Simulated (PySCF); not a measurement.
ZrO (triplet)

```
atom   x (Å)   y (Å)    z (Å)
  Zr  0.0000  0.0000  -0.2601
   O  0.0000  0.0000   1.4619
```

Core potentials replace the inner electrons of Zr.

The calculation used PBE0/def2-TZVPPD, non-relativistic Hamiltonian with scalar-relativistic core potentials where named, at a bond length of 1.722 Å (PySCF).

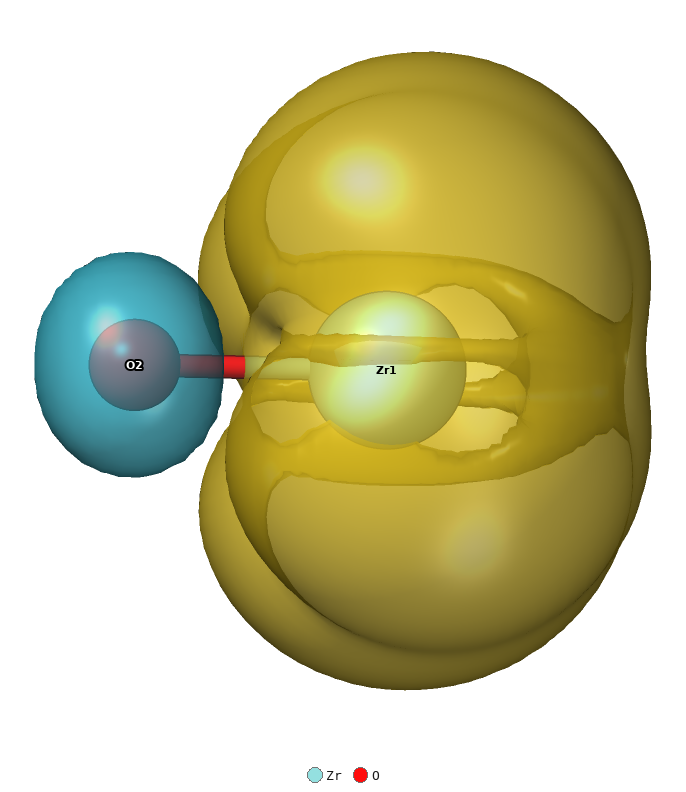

Figure 1. Isosurfaces of the spin density (α minus β) at +0.015 (yellow) and −0.015 e/Å³ (cyan), seen from one side.

### Where is the unpaired spin?

The unpaired spin (2 electrons) lies mostly on Zr1 (about 2.1), in electrons by Hirshfeld's partition, with opposite, polarisation-induced spin on O2.

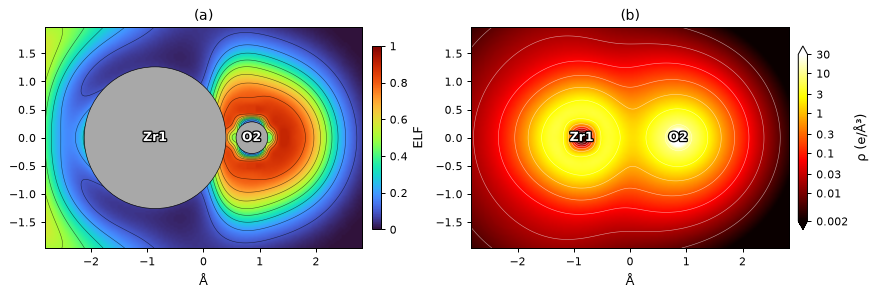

Figure 2. (a) electron localisation function; (b) electron density on a plane that holds the molecular axis. Grey discs cover the atomic cores in the ELF map.

### What does the map show?

The plane passes through Zr and O nuclei.
Zr–O (1.72 Å): ρ is about 1.7 e/Å³ halfway; the ELF peaks at about 0.80 in the valence shell of O, 0.5 Å from its nucleus, and drops to about 0.45 between the two atoms.

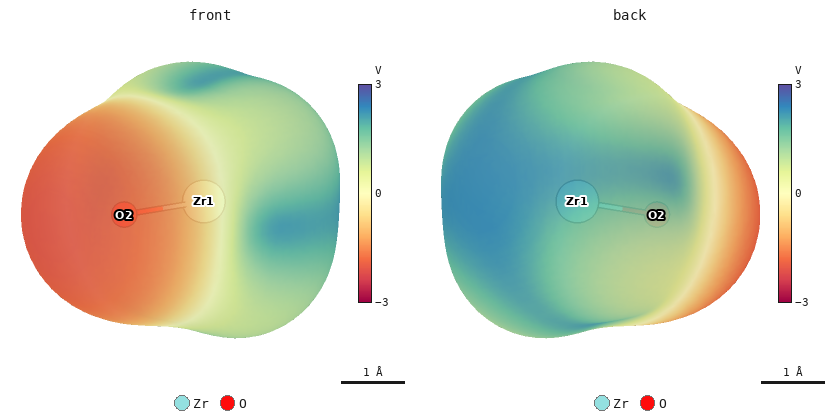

Figure 3. The molecular electrostatic potential painted on the density surface at 0.002 e/bohr³, seen from the front and from behind; red is negative and blue positive.

### Which sites attract a positive test charge, and which a negative one?

A positive charge is drawn to the negative regions and a negative charge to the positive ones. The most negative region (about −2.1 V) lies over O2, the most positive (about +2.4 V) over Zr1. O2 is a likely acceptor of a hydrogen bond.
